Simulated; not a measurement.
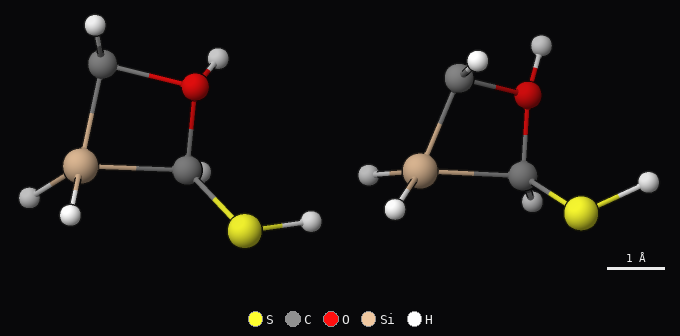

Two geometries of C$_{2}$H$_{6}$OSSi, drawn at one scale. One is the start of a relaxation, the other its converged end. A ball-and-stick model, seen face on.

Method: UKS PBE/6-31G*. Settings: collinear spin; force threshold 0.02 eV/Å; at most 50 steps.

Question: Which geometry has the lower energy?

Answer: The left one is the relaxed one. The run was meant to prepare an end point of a later path (hydrogen shift) calculation, from a guessed geometry; whether the relaxed structure still is that end point isn't judged here. The atom that moves furthest after the best rigid fit is an H atom (1.13 Å). Largest moves by element: H 1.13 Å, O 0.69 Å, C 0.54 Å, S 0.39 Å, Si 0.17 Å. Among the contacts that change: C–O 1.525 → 1.713 Å, C–O 1.448 → 1.554 Å, C–Si 1.878 → 1.947 Å, H–Si 1.455 → 1.502 Å. Bond angles that change, for instance: C–O–H 157.9° → 108.4°, C–Si–H 112.0° → 131.6°, C–Si–H 117.1° → 105.9°. Among other motions, torsion angles change about C–Si by about 35°, C–S by about 30°. After 13 accepted moves (14 points after the start) the energy has fallen by 189.8 kJ/mol. Largest force component: 2.4 eV/Å at the start, 0.01 eV/Å at the end. The line search rejected the trial step at point 8 of the run, counted from 0. The run took 40 s on 2 threads of Intel(R) Xeon(R) Platinum 8488C (Sapphire Rapids), on a shared host, peak memory 0.22 GiB.
